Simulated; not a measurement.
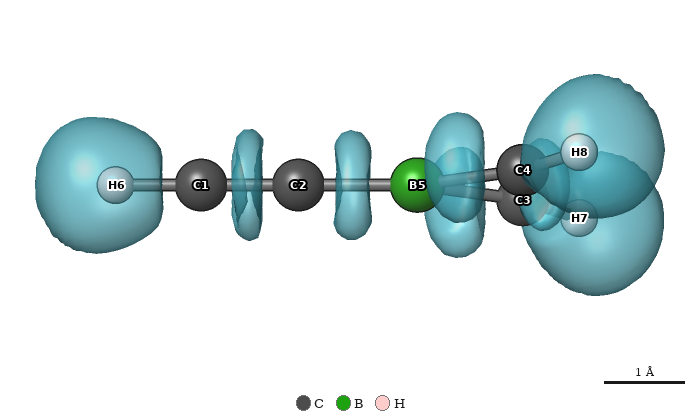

Figure. C4H3B. Isosurface of the ELF at 0.85 (cyan), seen from one side. Core shells and regions of very low density are left out.

Geometry: BLYP-D3(BJ)/def2-SVP.

All numbers below come from isolated molecule in a Gaussian basis; Kohn-Sham density functional theory, functional PBE0.

Input

```
crystal:
  periodic: [false, false, false]
  atoms:
    - {symbol: C, position_ang: [-0.302292, 0.447370, 3.171700]}
    - {symbol: C, position_ang: [-0.045080, 0.569976, 1.975813]}
    - {symbol: C, position_ang: [0.870209, 0.253165, -0.771109]}
    - {symbol: C, position_ang: [0.226272, 1.451688, -0.786959]}
    - {symbol: B, position_ang: [0.269544, 0.719789, 0.514401]}
    - {symbol: H, position_ang: [-0.528136, 0.339813, 4.222400]}
    - {symbol: H, position_ang: [1.415954, -0.413141, -1.455178]}
    - {symbol: H, position_ang: [-0.020409, 2.260295, -1.490563]}
basis:
  gaussian:
    orbitals: def2-TZVPD
hamiltonian:
  xc: {name: PBE0}
output: {forces: true, orbitals: {seedname: orbitals}}
```

Run with:

```sh
dft run input.yaml --threads 1 --pin off --max-ram 2610MiB --events-out events.jsonl --progress --plain --runs-dir runs
```

Identify the bonds, lone pairs and shells in this picture.

At this value the surface marks out three regions between bonded B–C atoms (shared pairs), two regions between bonded C–C atoms (shared pairs) and three regions around hydrogen nuclei.

Values along some short contacts:
C–C (1.23 Å): the ELF peaks at about 0.90 between the atoms; a short, multiple covalent bond. C–B (1.49 Å): the ELF peaks at about 0.80 between the atoms: localised, covalent bonding.

Cost: the run behind this (8 atoms in its input) needed 19 s of wall time on one thread of Intel Xeon at 2.5 GHz (Skylake/Cascade Lake). The host was shared, so the time is rough. The program was a development build.
